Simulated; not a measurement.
**Run report: BNH6OF2, molecular dynamics (part 1 of 5)**

- system: BNH6OF2
- method: RKS PBE0-D4/def2-SVP

It belongs to a series of runs on one base structure; here: dynamics from the highest image of the converged band. Figures and captions count atoms from 1; the log counts them from 0 in places.

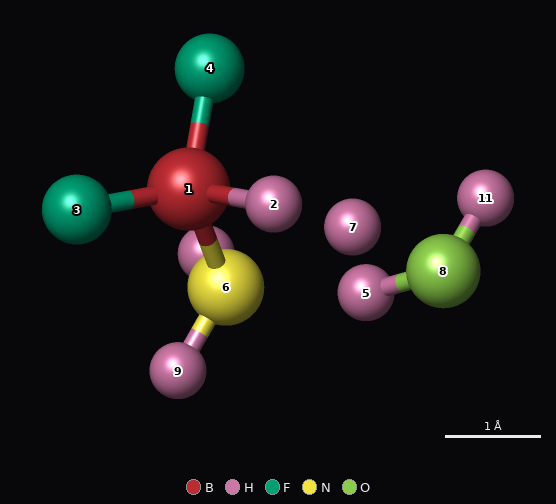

Fig. 1: The input geometry (ball-and-stick view, seen at a tilt; atoms are numbered from 1 in the order of the input). Bond lengths as drawn: B–F 1.36 Å, B–H 1.43 Å, B–N 1.52 Å, H–N 1.02 Å and H–O 0.97 to 1.07 Å.

The input
```yaml
crystal:
  periodic: [false, false, false]
  atoms:
    - { symbol: B, position_ang: [-0.388897, -0.909153, -0.346192] }
    - { symbol: H, position_ang: [1.042277, -0.911036, -0.336677] }
    - { symbol: F, position_ang: [-0.597822, -1.63428, -1.476304] }
    - { symbol: F, position_ang: [-0.738015, -1.507985, 0.825919] }
    - { symbol: H, position_ang: [0.357092, 1.12305, 0.34964] }
    - { symbol: "N", position_ang: [-0.835055, 0.544778, -0.389365] }
    - { symbol: H, position_ang: [1.268947, -0.134508, 0.17739] }
    - { symbol: O, position_ang: [1.341265, 1.02594, 0.748879] }
    - { symbol: H, position_ang: [-0.956847, 0.883273, -1.342439] }
    - { symbol: H, position_ang: [-1.727177, 0.650323, 0.092745] }
    - { symbol: H, position_ang: [1.234231, 0.869596, 1.696305] }
basis:
  gaussian: { orbitals: def2-SVP }
hamiltonian:
  xc: pbe0
  dispersion: d4
md:
  timestep: 0.5
  n_steps: 200
  ensemble: nve
  temperature: 300.0
  initial_velocities: maxwell_boltzmann
  seed: 2313
```

Hardware: 2 threads of Intel Xeon (Sapphire Rapids), 16 GiB of memory available, shared host.

Launched with:
```bash
dft run input.yaml --threads 2 --pin off --max-ram 3072MiB --backend cpu --events-out ev --progress --plain --runs-dir out
```

Log
```
Engine: dft, x86_64-unknown-linux-gnu
Functional definition: PBE0
  parameter a = 0.25
  parameter kappa = 0.804
  parameter beta = 0.06672455060314922
  exchange = (1 - a)*pbe_x(kappa = kappa, mu = beta*pi^2/3) + a*exact_x
  correlation = pbe_c(beta = beta)
1077 factors; integrals over basis functions are off by at most 4.2e-4 eV
mean field evaluation 1: about -9723.6808 eV, gradient 6.2e1 eV
mean field evaluation 2: about -9720.0297 eV, gradient 7.6e1 eV
mean field evaluation 4: about -9730.2067 eV, gradient 2.7e0 eV
mean field evaluation 8: about -9730.2718 eV, gradient 2.2e-1 eV
mean field evaluation 16: about -9730.2719 eV, gradient 1.2e-5 eV
mean field -9730.27192799 eV, -357.5808979385 hartree, gradient 1.2e-5 eV, S^2 0.000000; 0 other end points of the search recorded, 0 dependent functions left out
the calculation of the forces begins
reference -9730.27195050 eV, -357.5808987656 hartree; 22, 22 occupied and 78, 78 virtual orbitals, 1077 factors
md step     0: t =     0.00 fs  T =   300.0 K  F+E_penalty+E_count = -9730.40482450 eV  E_kin = 0.349002 eV  conserved = -9730.05582250 eV  (25 SCF iters)
these checks for a lower state are left out or cut short: starts, cluster_reference, orbital_swaps, neighbouring_geometries, increment
1077 factors; integrals over basis functions are off by at most 4.6e-4 eV
mean field -9730.26098041 eV, -357.5804956222 hartree, gradient 1.0e-5 eV, S^2 0.000000; 0 other end points of the search recorded, 0 dependent functions left out
the calculation of the forces begins
reference -9730.26100292 eV, -357.5804964495 hartree; 22, 22 occupied and 78, 78 virtual orbitals, 1077 factors
md step     1: t =     0.50 fs  T =   290.7 K  F+E_penalty+E_count = -9730.39382505 eV  E_kin = 0.338191 eV  conserved = -9730.05563400 eV  (30 SCF iters, 3 dispersion substeps)
[... from here on the SCF iterations and repeated set-up lines of each step are left out, up to the last step ...]
md step     2: t =     1.00 fs  T =   265.2 K  F+E_penalty+E_count = -9730.36363871 eV  E_kin = 0.308572 eV  conserved = -9730.05506693 eV  (31 SCF iters, 3 dispersion substeps)
md step     3: t =     1.50 fs  T =   231.1 K  F+E_penalty+E_count = -9730.32319159 eV  E_kin = 0.268848 eV  conserved = -9730.05434388 eV  (31 SCF iters, 3 dispersion substeps)
md step     4: t =     2.00 fs  T =   197.7 K  F+E_penalty+E_count = -9730.28377426 eV  E_kin = 0.230015 eV  conserved = -9730.05375908 eV  (31 SCF iters, 3 dispersion substeps)
md step     5: t =     2.50 fs  T =   172.7 K  F+E_penalty+E_count = -9730.25449746 eV  E_kin = 0.200961 eV  conserved = -9730.05353665 eV  (32 SCF iters, 3 dispersion substeps)
md step     6: t =     3.00 fs  T =   159.1 K  F+E_penalty+E_count = -9730.23885861 eV  E_kin = 0.185145 eV  conserved = -9730.05371399 eV  (31 SCF iters, 3 dispersion substeps)
md step     7: t =     3.50 fs  T =   154.7 K  F+E_penalty+E_count = -9730.23414208 eV  E_kin = 0.179999 eV  conserved = -9730.05414263 eV  (31 SCF iters, 3 dispersion substeps)
md step     8: t =     4.00 fs  T =   153.9 K  F+E_penalty+E_count = -9730.23367680 eV  E_kin = 0.179086 eV  conserved = -9730.05459035 eV  (31 SCF iters, 3 dispersion substeps)
md step     9: t =     4.50 fs  T =   150.9 K  F+E_penalty+E_count = -9730.23044887 eV  E_kin = 0.175596 eV  conserved = -9730.05485283 eV  (31 SCF iters, 3 dispersion substeps)
md step    10: t =     5.00 fs  T =   142.3 K  F+E_penalty+E_count = -9730.22035049 eV  E_kin = 0.165536 eV  conserved = -9730.05481428 eV  (31 SCF iters, 3 dispersion substeps)
md step    11: t =     5.50 fs  T =   128.5 K  F+E_penalty+E_count = -9730.20401931 eV  E_kin = 0.149542 eV  conserved = -9730.05447752 eV  (31 SCF iters, 3 dispersion substeps)
md step    12: t =     6.00 fs  T =   114.1 K  F+E_penalty+E_count = -9730.18674265 eV  E_kin = 0.132761 eV  conserved = -9730.05398137 eV  (31 SCF iters, 3 dispersion substeps)
md step    13: t =     6.50 fs  T =   105.4 K  F+E_penalty+E_count = -9730.17620059 eV  E_kin = 0.122625 eV  conserved = -9730.05357609 eV  (31 SCF iters, 3 dispersion substeps)
md step    14: t =     7.00 fs  T =   107.5 K  F+E_penalty+E_count = -9730.17856394 eV  E_kin = 0.125056 eV  conserved = -9730.05350762 eV  (31 SCF iters, 3 dispersion substeps)
md step    15: t =     7.50 fs  T =   121.1 K  F+E_penalty+E_count = -9730.19477331 eV  E_kin = 0.140920 eV  conserved = -9730.05385325 eV  (31 SCF iters, 3 dispersion substeps)
md step    16: t =     8.00 fs  T =   141.8 K  F+E_penalty+E_count = -9730.21941104 eV  E_kin = 0.164960 eV  conserved = -9730.05445131 eV  (28 SCF iters, 3 dispersion substeps)
md step    17: t =     8.50 fs  T =   161.7 K  F+E_penalty+E_count = -9730.24316312 eV  E_kin = 0.188161 eV  conserved = -9730.05500196 eV  (31 SCF iters, 3 dispersion substeps)
md step    18: t =     9.00 fs  T =   173.8 K  F+E_penalty+E_count = -9730.25738754 eV  E_kin = 0.202138 eV  conserved = -9730.05524923 eV  (31 SCF iters, 3 dispersion substeps)
md step    19: t =     9.50 fs  T =   174.5 K  F+E_penalty+E_count = -9730.25808373 eV  E_kin = 0.202982 eV  conserved = -9730.05510210 eV  (31 SCF iters, 3 dispersion substeps)
md step    20: t =    10.00 fs  T =   165.7 K  F+E_penalty+E_count = -9730.24736024 eV  E_kin = 0.192707 eV  conserved = -9730.05465287 eV  (31 SCF iters, 3 dispersion substeps)
md step    21: t =    10.50 fs  T =   152.9 K  F+E_penalty+E_count = -9730.23203737 eV  E_kin = 0.177913 eV  conserved = -9730.05412480 eV  (31 SCF iters, 3 dispersion substeps)
md step    22: t =    11.00 fs  T =   143.1 K  F+E_penalty+E_count = -9730.22020817 eV  E_kin = 0.166440 eV  conserved = -9730.05376809 eV  (31 SCF iters, 3 dispersion substeps)
md step    23: t =    11.50 fs  T =   140.7 K  F+E_penalty+E_count = -9730.21738479 eV  E_kin = 0.163649 eV  conserved = -9730.05373623 eV  (31 SCF iters, 3 dispersion substeps)
md step    24: t =    12.00 fs  T =   146.2 K  F+E_penalty+E_count = -9730.22412567 eV  E_kin = 0.170116 eV  conserved = -9730.05401012 eV  (31 SCF iters, 3 dispersion substeps)
md step    25: t =    12.50 fs  T =   156.3 K  F+E_penalty+E_count = -9730.23627198 eV  E_kin = 0.181840 eV  conserved = -9730.05443167 eV  (31 SCF iters, 3 dispersion substeps)
md step    26: t =    13.00 fs  T =   165.5 K  F+E_penalty+E_count = -9730.24732856 eV  E_kin = 0.192519 eV  conserved = -9730.05480988 eV  (30 SCF iters, 3 dispersion substeps)
md step    27: t =    13.50 fs  T =   168.8 K  F+E_penalty+E_count = -9730.25142656 eV  E_kin = 0.196416 eV  conserved = -9730.05501106 eV  (30 SCF iters, 3 dispersion substeps)
md step    28: t =    14.00 fs  T =   163.8 K  F+E_penalty+E_count = -9730.24549616 eV  E_kin = 0.190514 eV  conserved = -9730.05498197 eV  (30 SCF iters, 3 dispersion substeps)
md step    29: t =    14.50 fs  T =   150.8 K  F+E_penalty+E_count = -9730.23018417 eV  E_kin = 0.175446 eV  conserved = -9730.05473821 eV  (30 SCF iters, 3 dispersion substeps)
md step    30: t =    15.00 fs  T =   133.5 K  F+E_penalty+E_count = -9730.20960897 eV  E_kin = 0.155251 eV  conserved = -9730.05435748 eV  (31 SCF iters, 3 dispersion substeps)
md step    31: t =    15.50 fs  T =   117.0 K  F+E_penalty+E_count = -9730.19005505 eV  E_kin = 0.136077 eV  conserved = -9730.05397823 eV  (31 SCF iters, 3 dispersion substeps)
md step    32: t =    16.00 fs  T =   106.6 K  F+E_penalty+E_count = -9730.17772571 eV  E_kin = 0.123963 eV  conserved = -9730.05376257 eV  (31 SCF iters, 3 dispersion substeps)
md step    33: t =    16.50 fs  T =   105.2 K  F+E_penalty+E_count = -9730.17620195 eV  E_kin = 0.122390 eV  conserved = -9730.05381208 eV  (31 SCF iters, 3 dispersion substeps)
md step    34: t =    17.00 fs  T =   112.4 K  F+E_penalty+E_count = -9730.18488746 eV  E_kin = 0.130790 eV  conserved = -9730.05409778 eV  (31 SCF iters, 3 dispersion substeps)
md step    35: t =    17.50 fs  T =   124.6 K  F+E_penalty+E_count = -9730.19945217 eV  E_kin = 0.144972 eV  conserved = -9730.05448015 eV  (27 SCF iters, 3 dispersion substeps)
md step    36: t =    18.00 fs  T =   136.8 K  F+E_penalty+E_count = -9730.21399094 eV  E_kin = 0.159192 eV  conserved = -9730.05479865 eV  (31 SCF iters, 3 dispersion substeps)
md step    37: t =    18.50 fs  T =   145.0 K  F+E_penalty+E_count = -9730.22358878 eV  E_kin = 0.168648 eV  conserved = -9730.05494108 eV  (31 SCF iters, 3 dispersion substeps)
md step    38: t =    19.00 fs  T =   147.2 K  F+E_penalty+E_count = -9730.22615422 eV  E_kin = 0.171285 eV  conserved = -9730.05486889 eV  (31 SCF iters, 3 dispersion substeps)
md step    39: t =    19.50 fs  T =   144.7 K  F+E_penalty+E_count = -9730.22300665 eV  E_kin = 0.168377 eV  conserved = -9730.05462926 eV  (31 SCF iters, 3 dispersion substeps)
md step    40: t =    20.00 fs  T =   140.7 K  F+E_penalty+E_count = -9730.21800577 eV  E_kin = 0.163652 eV  conserved = -9730.05435427 eV  (31 SCF iters, 3 dispersion substeps)
md step    41: t =    20.50 fs  T =   138.6 K  F+E_penalty+E_count = -9730.21541182 eV  E_kin = 0.161212 eV  conserved = -9730.05419944 eV  (30 SCF iters, 3 dispersion substeps)
md step    42: t =    21.00 fs  T =   140.4 K  F+E_penalty+E_count = -9730.21754046 eV  E_kin = 0.163301 eV  conserved = -9730.05423996 eV  (31 SCF iters, 3 dispersion substeps)
md step    43: t =    21.50 fs  T =   145.5 K  F+E_penalty+E_count = -9730.22368205 eV  E_kin = 0.169257 eV  conserved = -9730.05442526 eV  (31 SCF iters, 3 dispersion substeps)
md step    44: t =    22.00 fs  T =   151.5 K  F+E_penalty+E_count = -9730.23087781 eV  E_kin = 0.176242 eV  conserved = -9730.05463570 eV  (31 SCF iters, 3 dispersion substeps)
md step    45: t =    22.50 fs  T =   155.6 K  F+E_penalty+E_count = -9730.23575065 eV  E_kin = 0.180980 eV  conserved = -9730.05477058 eV  (31 SCF iters, 3 dispersion substeps)
md step    46: t =    23.00 fs  T =   155.9 K  F+E_penalty+E_count = -9730.23612699 eV  E_kin = 0.181345 eV  conserved = -9730.05478205 eV  (31 SCF iters, 3 dispersion substeps)
md step    47: t =    23.50 fs  T =   152.3 K  F+E_penalty+E_count = -9730.23188997 eV  E_kin = 0.177232 eV  conserved = -9730.05465749 eV  (31 SCF iters, 3 dispersion substeps)
md step    48: t =    24.00 fs  T =   146.8 K  F+E_penalty+E_count = -9730.22520506 eV  E_kin = 0.170791 eV  conserved = -9730.05441374 eV  (31 SCF iters, 3 dispersion substeps)
md step    49: t =    24.50 fs  T =   142.7 K  F+E_penalty+E_count = -9730.22011011 eV  E_kin = 0.165983 eV  conserved = -9730.05412737 eV  (31 SCF iters, 3 dispersion substeps)
md step    50: t =    25.00 fs  T =   143.7 K  F+E_penalty+E_count = -9730.22106672 eV  E_kin = 0.167126 eV  conserved = -9730.05394113 eV  (31 SCF iters, 3 dispersion substeps)
md step    51: t =    25.50 fs  T =   151.9 K  F+E_penalty+E_count = -9730.23072999 eV  E_kin = 0.176733 eV  conserved = -9730.05399659 eV  (31 SCF iters, 3 dispersion substeps)
md step    52: t =    26.00 fs  T =   166.6 K  F+E_penalty+E_count = -9730.24813149 eV  E_kin = 0.193804 eV  conserved = -9730.05432703 eV  (31 SCF iters, 3 dispersion substeps)
md step    53: t =    26.50 fs  T =   183.6 K  F+E_penalty+E_count = -9730.26835740 eV  E_kin = 0.213575 eV  conserved = -9730.05478192 eV  (27 SCF iters, 3 dispersion substeps)
md step    54: t =    27.00 fs  T =   197.4 K  F+E_penalty+E_count = -9730.28472791 eV  E_kin = 0.229642 eV  conserved = -9730.05508625 eV  (31 SCF iters, 3 dispersion substeps)
md step    55: t =    27.50 fs  T =   204.5 K  F+E_penalty+E_count = -9730.29287245 eV  E_kin = 0.237852 eV  conserved = -9730.05502012 eV  (31 SCF iters, 3 dispersion substeps)
md step    56: t =    28.00 fs  T =   205.8 K  F+E_penalty+E_count = -9730.29401565 eV  E_kin = 0.239438 eV  conserved = -9730.05457724 eV  (31 SCF iters, 3 dispersion substeps)
md step    57: t =    28.50 fs  T =   207.2 K  F+E_penalty+E_count = -9730.29500403 eV  E_kin = 0.241001 eV  conserved = -9730.05400281 eV  (30 SCF iters, 3 dispersion substeps)
md step    58: t =    29.00 fs  T =   215.6 K  F+E_penalty+E_count = -9730.30451475 eV  E_kin = 0.250839 eV  conserved = -9730.05367579 eV  (31 SCF iters, 3 dispersion substeps)
md step    59: t =    29.50 fs  T =   235.2 K  F+E_penalty+E_count = -9730.32750225 eV  E_kin = 0.273657 eV  conserved = -9730.05384541 eV  (31 SCF iters, 3 dispersion substeps)
md step    60: t =    30.00 fs  T =   264.5 K  F+E_penalty+E_count = -9730.36214620 eV  E_kin = 0.307663 eV  conserved = -9730.05448341 eV  (31 SCF iters, 3 dispersion substeps)
md step    61: t =    30.50 fs  T =   296.0 K  F+E_penalty+E_count = -9730.39964489 eV  E_kin = 0.344331 eV  conserved = -9730.05531368 eV  (30 SCF iters, 3 dispersion substeps)
md step    62: t =    31.00 fs  T =   319.4 K  F+E_penalty+E_count = -9730.42739779 eV  E_kin = 0.371561 eV  conserved = -9730.05583697 eV  (30 SCF iters, 3 dispersion substeps)
md step    63: t =    31.50 fs  T =   328.0 K  F+E_penalty+E_count = -9730.43727981 eV  E_kin = 0.381545 eV  conserved = -9730.05573529 eV  (30 SCF iters, 3 dispersion substeps)
md step    64: t =    32.00 fs  T =   322.9 K  F+E_penalty+E_count = -9730.43076404 eV  E_kin = 0.375663 eV  conserved = -9730.05510146 eV  (30 SCF iters, 3 dispersion substeps)
md step    65: t =    32.50 fs  T =   312.0 K  F+E_penalty+E_count = -9730.41732162 eV  E_kin = 0.362927 eV  conserved = -9730.05439425 eV  (30 SCF iters, 3 dispersion substeps)
md step    66: t =    33.00 fs  T =   303.9 K  F+E_penalty+E_count = -9730.40756103 eV  E_kin = 0.353494 eV  conserved = -9730.05406715 eV  (30 SCF iters, 3 dispersion substeps)
md step    67: t =    33.50 fs  T =   302.9 K  F+E_penalty+E_count = -9730.40659095 eV  E_kin = 0.352427 eV  conserved = -9730.05416421 eV  (31 SCF iters, 3 dispersion substeps)
md step    68: t =    34.00 fs  T =   308.4 K  F+E_penalty+E_count = -9730.41318138 eV  E_kin = 0.358792 eV  conserved = -9730.05438945 eV  (30 SCF iters, 3 dispersion substeps)
md step    69: t =    34.50 fs  T =   317.5 K  F+E_penalty+E_count = -9730.42385165 eV  E_kin = 0.369333 eV  conserved = -9730.05451907 eV  (31 SCF iters, 3 dispersion substeps)
md step    70: t =    35.00 fs  T =   328.1 K  F+E_penalty+E_count = -9730.43630329 eV  E_kin = 0.381728 eV  conserved = -9730.05457517 eV  (31 SCF iters, 3 dispersion substeps)
md step    71: t =    35.50 fs  T =   339.4 K  F+E_penalty+E_count = -9730.44944918 eV  E_kin = 0.394781 eV  conserved = -9730.05466840 eV  (27 SCF iters, 3 dispersion substeps)
md step    72: t =    36.00 fs  T =   349.8 K  F+E_penalty+E_count = -9730.46179592 eV  E_kin = 0.406992 eV  conserved = -9730.05480402 eV  (30 SCF iters, 3 dispersion substeps)
md step    73: t =    36.50 fs  T =   357.8 K  F+E_penalty+E_count = -9730.47112020 eV  E_kin = 0.416279 eV  conserved = -9730.05484099 eV  (30 SCF iters, 3 dispersion substeps)
md step    74: t =    37.00 fs  T =   362.9 K  F+E_penalty+E_count = -9730.47676558 eV  E_kin = 0.422125 eV  conserved = -9730.05464104 eV  (30 SCF iters, 3 dispersion substeps)
md step    75: t =    37.50 fs  T =   367.7 K  F+E_penalty+E_count = -9730.48204575 eV  E_kin = 0.427813 eV  conserved = -9730.05423300 eV  (30 SCF iters, 3 dispersion substeps)
md step    76: t =    38.00 fs  T =   378.1 K  F+E_penalty+E_count = -9730.49377845 eV  E_kin = 0.439915 eV  conserved = -9730.05386395 eV  (30 SCF iters, 3 dispersion substeps)
md step    77: t =    38.50 fs  T =   399.1 K  F+E_penalty+E_count = -9730.51816393 eV  E_kin = 0.464268 eV  conserved = -9730.05389637 eV  (30 SCF iters, 3 dispersion substeps)
md step    78: t =    39.00 fs  T =   430.2 K  F+E_penalty+E_count = -9730.55493115 eV  E_kin = 0.500478 eV  conserved = -9730.05445309 eV  (30 SCF iters, 3 dispersion substeps)
md step    79: t =    39.50 fs  T =   464.8 K  F+E_penalty+E_count = -9730.59589881 eV  E_kin = 0.540717 eV  conserved = -9730.05518202 eV  (30 SCF iters, 3 dispersion substeps)
md step    80: t =    40.00 fs  T =   494.5 K  F+E_penalty+E_count = -9730.63078091 eV  E_kin = 0.575307 eV  conserved = -9730.05547342 eV  (30 SCF iters, 3 dispersion substeps)
md step    81: t =    40.50 fs  T =   516.5 K  F+E_penalty+E_count = -9730.65594571 eV  E_kin = 0.600855 eV  conserved = -9730.05509117 eV  (30 SCF iters, 3 dispersion substeps)
md step    82: t =    41.00 fs  T =   535.2 K  F+E_penalty+E_count = -9730.67723633 eV  E_kin = 0.622640 eV  conserved = -9730.05459588 eV  (30 SCF iters, 3 dispersion substeps)
md step    83: t =    41.50 fs  T =   556.2 K  F+E_penalty+E_count = -9730.70173527 eV  E_kin = 0.647011 eV  conserved = -9730.05472452 eV  (30 SCF iters, 3 dispersion substeps)
md step    84: t =    42.00 fs  T =   577.8 K  F+E_penalty+E_count = -9730.72757348 eV  E_kin = 0.672228 eV  conserved = -9730.05534514 eV  (30 SCF iters, 3 dispersion substeps)
md step    85: t =    42.50 fs  T =   593.2 K  F+E_penalty+E_count = -9730.74576624 eV  E_kin = 0.690110 eV  conserved = -9730.05565594 eV  (30 SCF iters, 3 dispersion substeps)
md step    86: t =    43.00 fs  T =   598.5 K  F+E_penalty+E_count = -9730.75148416 eV  E_kin = 0.696228 eV  conserved = -9730.05525650 eV  (30 SCF iters, 3 dispersion substeps)
md step    87: t =    43.50 fs  T =   598.0 K  F+E_penalty+E_count = -9730.75019747 eV  E_kin = 0.695725 eV  conserved = -9730.05447220 eV  (30 SCF iters, 3 dispersion substeps)
md step    88: t =    44.00 fs  T =   601.3 K  F+E_penalty+E_count = -9730.75335974 eV  E_kin = 0.699483 eV  conserved = -9730.05387697 eV  (30 SCF iters, 3 dispersion substeps)
md step    89: t =    44.50 fs  T =   615.5 K  F+E_penalty+E_count = -9730.76979707 eV  E_kin = 0.715989 eV  conserved = -9730.05380761 eV  (27 SCF iters, 3 dispersion substeps)
md step    90: t =    45.00 fs  T =   641.3 K  F+E_penalty+E_count = -9730.80025132 eV  E_kin = 0.746036 eV  conserved = -9730.05421566 eV  (30 SCF iters, 3 dispersion substeps)
md step    91: t =    45.50 fs  T =   673.3 K  F+E_penalty+E_count = -9730.83815997 eV  E_kin = 0.783333 eV  conserved = -9730.05482738 eV  (30 SCF iters, 3 dispersion substeps)
md step    92: t =    46.00 fs  T =   703.8 K  F+E_penalty+E_count = -9730.87414768 eV  E_kin = 0.818781 eV  conserved = -9730.05536629 eV  (30 SCF iters, 3 dispersion substeps)
md step    93: t =    46.50 fs  T =   725.9 K  F+E_penalty+E_count = -9730.90016385 eV  E_kin = 0.844509 eV  conserved = -9730.05565504 eV  (30 SCF iters, 3 dispersion substeps)
md step    94: t =    47.00 fs  T =   736.1 K  F+E_penalty+E_count = -9730.91194816 eV  E_kin = 0.856358 eV  conserved = -9730.05558966 eV  (30 SCF iters, 3 dispersion substeps)
md step    95: t =    47.50 fs  T =   735.6 K  F+E_penalty+E_count = -9730.91086929 eV  E_kin = 0.855761 eV  conserved = -9730.05510820 eV  (30 SCF iters, 3 dispersion substeps)
md step    96: t =    48.00 fs  T =   731.4 K  F+E_penalty+E_count = -9730.90516573 eV  E_kin = 0.850923 eV  conserved = -9730.05424311 eV  (30 SCF iters, 3 dispersion substeps)
md step    97: t =    48.50 fs  T =   735.5 K  F+E_penalty+E_count = -9730.90896278 eV  E_kin = 0.855584 eV  conserved = -9730.05337836 eV  (30 SCF iters, 3 dispersion substeps)
md step    98: t =    49.00 fs  T =   758.4 K  F+E_penalty+E_count = -9730.93559772 eV  E_kin = 0.882249 eV  conserved = -9730.05334880 eV  (30 SCF iters, 3 dispersion substeps)
md step    99: t =    49.50 fs  T =   800.0 K  F+E_penalty+E_count = -9730.98526194 eV  E_kin = 0.930671 eV  conserved = -9730.05459073 eV  (30 SCF iters, 3 dispersion substeps)
md step   100: t =    50.00 fs  T =   845.0 K  F+E_penalty+E_count = -9731.03931496 eV  E_kin = 0.983047 eV  conserved = -9730.05626799 eV  (30 SCF iters, 3 dispersion substeps)
md step   101: t =    50.50 fs  T =   872.8 K  F+E_penalty+E_count = -9731.07248102 eV  E_kin = 1.015401 eV  conserved = -9730.05707957 eV  (30 SCF iters, 3 dispersion substeps)
```

Cost: the PBE0-D4/def2-SVP dynamics run behind this (11 atoms in its input) needed 8.6 min on 2 threads of Intel Xeon Platinum 8488C (Sapphire Rapids). The machine was shared, and the program was a development build.
